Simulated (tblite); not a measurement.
**Run report: C₄H₁₀GeO (charge +1), geometry relaxation**

C₄H₁₀GeO, charge +1, multiplicity 2, SMILES C[CH+][C](C)[O][GeH3], computed with GFN2-xTB geometry optimisation, gas phase (tblite 0.8.0).

It belongs to a series of runs on one base structure; here: electron removed.

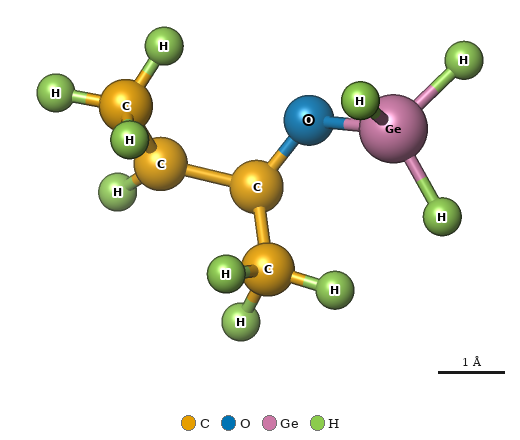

Figure 1. The structure as given in the input (ball-and-stick view, seen at a tilt). Sticks mark near contacts. Bond lengths as drawn: C–C 1.46 to 1.51 Å, C–H 1.09 to 1.15 Å, C–O 1.33 Å, Ge–H 1.55 to 1.58 Å and Ge–O 1.73 Å.

**Key numbers**

| quantity | value |
| --- | --- |
| outcome | converged |
| total energy | −522.1998 eV |
| hardware | 1 CPU thread, shared host |
| peak memory | 0.18 GiB |

**Input file**
```
{"job": {"kind": "relax", "xc": "GFN2-xTB", "basis": "xTB"}, "charge": 1, "multiplicity": 2}
C     -2.094500     0.623100     0.398600
C     -1.484900    -0.519600    -0.333900
C      0.020500    -0.600200    -0.459900
C      0.530700    -1.434200     0.622100
O      0.607600     0.560500    -0.735300
Ge     2.003000     1.106800     0.120200
H     -3.204000     0.528500     0.277500
H     -1.829800     0.553900     1.466600
H     -1.714800     1.577700     0.022000
H     -2.106700    -1.321700    -0.752800
H      1.623000    -1.469400     0.754600
H      0.240800    -2.492200     0.392900
H      0.019600    -1.219700     1.624900
H      3.031500     0.036600     0.553100
H      1.556400     1.986500     1.348200
H      2.794100     2.092400    -0.775100
```

The first line tells a small driver script what to run in tblite; the rest is the geometry in Å.

Command:
```bash
OMP_NUM_THREADS=1 python <driver script> task.json out
```

**Log**
```
step      E/eV     max force
  0    -520.05582    4.487
  1    -520.65896    2.666
  2    -520.99391    1.545
  3    -521.10354    0.854
  4    -521.16791    0.873
  5    -521.22627    0.804
  6    -521.30516    0.747
  7    -521.35384    0.553
  8    -521.38847    0.381
  9    -521.41623    0.447
 10    -521.44861    0.651
 11    -521.49386    0.706
 12    -521.55206    0.617
 13    -521.61452    0.643
 14    -521.67429    0.701
 15    -521.73181    0.673
 16    -521.78100    0.652
 17    -521.83402    0.643
 18    -521.88852    0.528
 19    -521.93513    0.469
 20    -521.97229    0.384
 21    -522.00439    0.372
 22    -522.03231    0.369
 23    -522.04774    0.376
 24    -522.06602    0.383
 25    -522.07812    0.268
 26    -522.09753    0.304
 27    -522.10488    0.266
 28    -522.11838    0.274
 29    -522.12547    0.185
 30    -522.13279    0.197
 31    -522.13999    0.199
 32    -522.14789    0.215
 33    -522.15340    0.272
 34    -522.15718    0.157
 35    -522.16093    0.128
 36    -522.16594    0.170
 37    -522.16944    0.128
 38    -522.17212    0.103
 39    -522.17355    0.111
 40    -522.17500    0.095
 41    -522.17657    0.082
 42    -522.17792    0.092
 43    -522.17897    0.083
 44    -522.17986    0.064
 45    -522.18070    0.067
 46    -522.18147    0.056
 47    -522.18200    0.054
 48    -522.18233    0.041
 49    -522.18258    0.044
 50    -522.18284    0.047
 51    -522.18314    0.045
 52    -522.18349    0.049
 53    -522.18391    0.066
 54    -522.18440    0.067
 55    -522.18489    0.055
 56    -522.18527    0.042
 57    -522.18555    0.039
 58    -522.18585    0.054
 59    -522.18624    0.053
 60    -522.18676    0.058
 61    -522.18732    0.057
 62    -522.18785    0.058
 63    -522.18838    0.077
 64    -522.18894    0.072
 65    -522.18949    0.060
 66    -522.18997    0.064
 67    -522.19047    0.063
 68    -522.19116    0.065
 69    -522.19207    0.070
 70    -522.19299    0.061
 71    -522.19350    0.068
 72    -522.19367    0.067
 73    -522.19392    0.032
 74    -522.19410    0.028
 75    -522.19432    0.026
 76    -522.19446    0.026
 77    -522.19456    0.023
 78    -522.19465    0.021
 79    -522.19477    0.024
 80    -522.19492    0.025
 81    -522.19508    0.026
 82    -522.19520    0.032
 83    -522.19532    0.031
 84    -522.19547    0.025
 85    -522.19567    0.027
 86    -522.19592    0.033
 87    -522.19621    0.040
 88    -522.19655    0.065
 89    -522.19687    0.061
 90    -522.19743    0.041
 91    -522.19814    0.039
 92    -522.19846    0.037
 93    -522.19871    0.040
 94    -522.19899    0.049
 95    -522.19924    0.033
 96    -522.19941    0.024
 97    -522.19950    0.022
 98    -522.19957    0.024
 99    -522.19966    0.022
100    -522.19974    0.017
101    -522.19980    0.011
102    -522.19982    0.008
```

**Trajectory as extended XYZ (Å, eV, eV/Å), 7 of the 103 frames kept, from step=0 to step=102**
```
16
Properties=species:S:1:pos:R:3:forces:R:3 step=0 energy=-520.05582
C    -2.0945    0.6231    0.3986   -0.6280  -0.9480  -1.1300
C    -1.4849   -0.5196   -0.3339    1.5890  -0.1100  -0.6710
C     0.0205   -0.6002   -0.4599   -2.6420   3.1660   1.7690
C     0.5307   -1.4342    0.6221   -0.1160  -2.6090   0.4900
O     0.6076    0.5605   -0.7353   -1.2500  -2.0720  -0.3430
Ge    2.0030    1.1068    0.1202    2.8860   2.1350   1.0010
H    -3.2040    0.5285    0.2775    0.9290   0.3880   0.2630
H    -1.8298    0.5539    1.4666   -0.0670   0.0570  -0.2730
H    -1.7148    1.5777    0.0220   -0.1210  -0.0310   0.1390
H    -2.1067   -1.3217   -0.7528    0.3830   0.2770   0.5250
H     1.6230   -1.4694    0.7546   -0.3990   0.2640  -0.1360
H     0.2408   -2.4922    0.3929    0.0510   0.4940   0.3060
H     0.0196   -1.2197    1.6249    0.7160  -0.0060  -1.2550
H     3.0315    0.0366    0.5531   -0.5160   0.2180  -0.1670
H     1.5564    1.9865    1.3482   -0.1870  -0.7270  -0.5500
H     2.7941    2.0924   -0.7751   -0.6290  -0.4950   0.0340
16
Properties=species:S:1:pos:R:3:forces:R:3 step=17 energy=-521.83402
C    -2.2426    0.7411    0.1972    0.0870  -0.1950  -0.0730
C    -1.4404   -0.4424   -0.1474   -0.1190   0.0530   0.2080
C    -0.0427   -0.4460    0.0134    0.0960  -0.5490  -0.3210
C     0.5523   -1.7037    0.5716   -0.0700   0.1220  -0.0460
O     0.6352    0.6032   -0.2801   -0.1680  -0.3750   0.2570
Ge    2.2492    1.2912    0.2051    0.3550   0.4090   0.2630
H    -3.2903    0.6229   -0.0781    0.1360   0.0520   0.0460
H    -2.1624    0.7876    1.3021   -0.2690   0.2030  -0.2290
H    -1.8453    1.7068   -0.1610    0.0140  -0.4820   0.0300
H    -1.9055   -1.4191   -0.3107   -0.0650   0.4930   0.1780
H     1.6339   -1.8135    0.4386   -0.2200   0.2220  -0.1570
H     0.0331   -2.5793    0.1792    0.1330   0.0680  -0.0180
H     0.3570   -1.6910    1.6504    0.0700  -0.0260  -0.0280
H     3.2636    0.2425    0.5619   -0.1320  -0.0710  -0.0430
H     1.6763    2.0155    1.3951    0.1810   0.0450  -0.0440
H     2.5210    2.0930   -1.0137   -0.0280   0.0300  -0.0230
16
Properties=species:S:1:pos:R:3:forces:R:3 step=34 energy=-522.15718
C    -2.2589    0.7714    0.0613    0.0180   0.0450   0.0460
C    -1.4871   -0.4520    0.2131    0.0030   0.0280  -0.1130
C    -0.0847   -0.5129    0.2816    0.0120   0.0070   0.0140
C     0.5631   -1.8374    0.4437    0.1130   0.0240   0.0760
O     0.5992    0.5811    0.2426   -0.0680  -0.0230  -0.0160
Ge    2.2825    1.3761    0.3117    0.0150   0.0020  -0.0260
H    -3.1812    0.5926   -0.4919    0.0100   0.0080   0.0230
H    -2.5727    1.1249    1.0527   -0.1000  -0.0460   0.0590
H    -1.6860    1.5924   -0.3642    0.1080  -0.0160  -0.0780
H    -2.0256   -1.3897    0.2715    0.0410   0.0570   0.0360
H     1.5774   -1.8213    0.0484    0.0270  -0.0140  -0.0510
H    -0.0108   -2.6437   -0.0144    0.0510   0.1450   0.0340
H     0.6406   -2.0545    1.5141   -0.0210  -0.0440  -0.0160
H     3.3503    0.3425    0.5021   -0.0780  -0.0870   0.0080
H     2.0336    2.2852    1.4684   -0.0690  -0.0420   0.0520
H     2.2526    2.0543   -1.0170   -0.0620  -0.0450  -0.0510
16
Properties=species:S:1:pos:R:3:forces:R:3 step=51 energy=-522.18314
C    -2.2404    0.7818    0.0643   -0.0060  -0.0120  -0.0110
C    -1.4903   -0.4530    0.2279    0.0170  -0.0110   0.0230
C    -0.0889   -0.5030    0.2919    0.0170   0.0090  -0.0070
C     0.6051   -1.8035    0.4464   -0.0050  -0.0050   0.0080
O     0.5614    0.6077    0.2329   -0.0180   0.0300  -0.0020
Ge    2.2509    1.3529    0.3060    0.0270  -0.0160  -0.0080
H    -3.1373    0.6154   -0.5325   -0.0330   0.0140  -0.0130
H    -2.6117    1.1244    1.0402   -0.0310  -0.0320   0.0080
H    -1.6280    1.5842   -0.3419    0.0090   0.0240   0.0000
H    -2.0307   -1.3839    0.3220   -0.0140  -0.0020   0.0050
H     1.6158   -1.7539    0.0403   -0.0250  -0.0030   0.0170
H     0.0479   -2.6058   -0.0328    0.0230   0.0070   0.0120
H     0.6808   -2.0490    1.5102    0.0070   0.0020  -0.0290
H     3.2364    0.2426    0.5022    0.0120  -0.0010  -0.0030
H     2.0094    2.2431    1.4805    0.0000  -0.0060  -0.0060
H     2.2119    2.0089   -1.0342    0.0200   0.0000   0.0050
16
Properties=species:S:1:pos:R:3:forces:R:3 step=68 energy=-522.19116
C    -2.2765    0.7745    0.0778   -0.0360  -0.0210   0.0360
C    -1.4959   -0.4421    0.2365    0.0240   0.0240   0.0040
C    -0.0925   -0.4735    0.2753    0.0280   0.0120  -0.0150
C     0.6131   -1.7654    0.4508    0.0160  -0.0160   0.0190
O     0.5562    0.6358    0.1747   -0.0040   0.0100   0.0210
Ge    2.2833    1.3241    0.2877   -0.0190  -0.0480   0.0390
H    -3.1178    0.6111   -0.6016    0.0280   0.0040  -0.0080
H    -2.7607    1.0210    1.0344    0.0040  -0.0010  -0.0340
H    -1.6720    1.6238   -0.2328   -0.0100  -0.0120   0.0160
H    -2.0188   -1.3811    0.3565   -0.0040   0.0230  -0.0060
H     1.6270   -1.6998    0.0550   -0.0310  -0.0490   0.0030
H     0.0738   -2.5823   -0.0268    0.0330   0.0420   0.0330
H     0.6836   -1.9982    1.5187   -0.0110  -0.0010  -0.0540
H     3.2282    0.1782    0.4907   -0.0090   0.0060   0.0140
H     2.0477    2.2023    1.4751    0.0050  -0.0120  -0.0470
H     2.3136    1.9805   -1.0484   -0.0140   0.0400  -0.0210
16
Properties=species:S:1:pos:R:3:forces:R:3 step=85 energy=-522.19567
C    -2.2905    0.7718    0.0869    0.0010   0.0060   0.0010
C    -1.4897   -0.4266    0.2702    0.0040  -0.0040   0.0020
C    -0.0866   -0.4564    0.2944   -0.0030  -0.0090   0.0030
C     0.6141   -1.7550    0.4489    0.0020   0.0060  -0.0110
O     0.5615    0.6530    0.1944    0.0030  -0.0030   0.0120
Ge    2.3000    1.3105    0.2783   -0.0180  -0.0030   0.0090
H    -3.0405    0.6052   -0.6940    0.0030   0.0150   0.0040
H    -2.8954    0.9534    0.9848   -0.0060  -0.0010  -0.0090
H    -1.6935    1.6524   -0.1346    0.0120  -0.0020   0.0120
H    -2.0072   -1.3656    0.4067   -0.0110  -0.0190  -0.0090
H     1.6163   -1.6999    0.0262    0.0150  -0.0220   0.0000
H     0.0583   -2.5636   -0.0214    0.0010   0.0150   0.0170
H     0.7080   -1.9992    1.5110   -0.0070   0.0170  -0.0120
H     3.2173    0.1432    0.4810    0.0030   0.0230   0.0090
H     2.0966    2.2161    1.4486    0.0040  -0.0200  -0.0050
H     2.3236    1.9697   -1.0580   -0.0020   0.0010  -0.0240
16
Properties=species:S:1:pos:R:3:forces:R:3 step=102 energy=-522.19982
C    -2.2759    0.7805    0.1100    0.0000   0.0000   0.0050
C    -1.4918   -0.4341    0.2575    0.0020   0.0010  -0.0010
C    -0.0890   -0.4694    0.3015    0.0010  -0.0020   0.0030
C     0.6113   -1.7664    0.4640   -0.0010   0.0010  -0.0020
O     0.5601    0.6410    0.2189    0.0000  -0.0010   0.0020
Ge    2.2888    1.3174    0.2560   -0.0040  -0.0040   0.0010
H    -2.9248    0.7022   -0.7706    0.0000   0.0010   0.0010
H    -2.9882    0.8708    0.9387    0.0020  -0.0040  -0.0030
H    -1.6601    1.6733    0.0429   -0.0050   0.0040  -0.0050
H    -2.0185   -1.3744    0.3424   -0.0020   0.0010  -0.0010
H     1.6000   -1.7330    0.0069   -0.0020   0.0020   0.0000
H     0.0350   -2.5863    0.0428    0.0000   0.0020   0.0010
H     0.7433   -1.9725    1.5301    0.0060   0.0030  -0.0040
H     3.2288    0.1713    0.4698    0.0030   0.0000   0.0030
H     2.0933    2.2433    1.4099    0.0010  -0.0010   0.0030
H     2.2803    1.9452   -1.0973   -0.0010  -0.0030  -0.0050
```

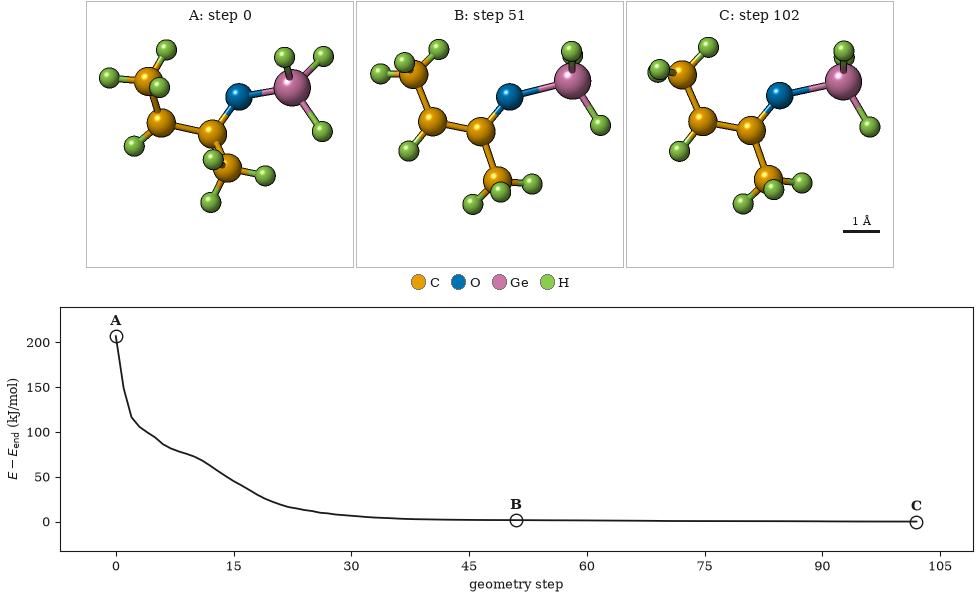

Figure 2. Frames of the relaxation (ball-and-stick view, seen at a tilt) above the curves, on which the letters mark them (steps are counted from 0).

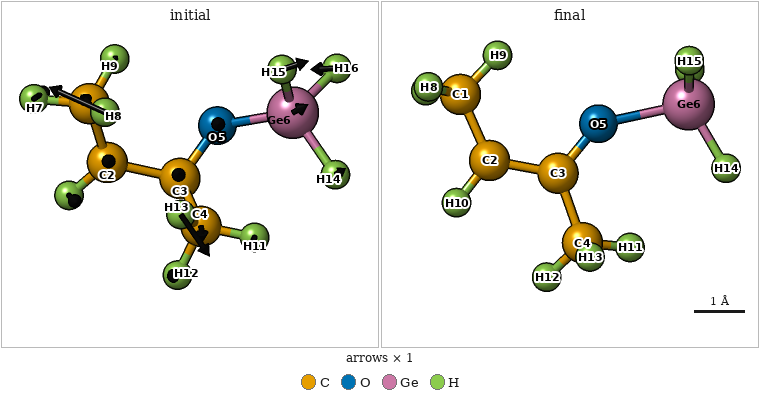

Figure 3. Before (left) and after (right) the relaxation, at one scale (ball-and-stick view, seen at a tilt). The black arrows give the displacements, at true length. The atom that moves furthest after the best rigid fit is H8 (1.33 Å). Largest moves by element: H 1.33 Å, O 0.97 Å, C 0.78 Å, Ge 0.39 Å. Among the contacts that change: O5–Ge6 1.726 → 1.857 Å, C2–C3 1.513 → 1.404 Å, Ge6–H15 1.575 → 1.492 Å, Ge6–H16 1.549 → 1.492 Å. Among the angles that change: C3–O5–Ge6 122.1° → 141.4°, O5–Ge6–H15 109.5° → 96.9°, H15–Ge6–H16 103.9° → 116.1°. Over 102 geometry steps the energy falls by 206.9 kJ/mol. The largest force component goes from 3.2 to 0.006 eV/Å. (Atoms are counted from 1 in the order of the input.)

Timing: the GFN2-xTB geometry optimisation behind this (16 atoms in its input) needed 0.49 s of wall time on one thread of Arm Neoverse V2. The machine was shared with other jobs, which can slow a run.
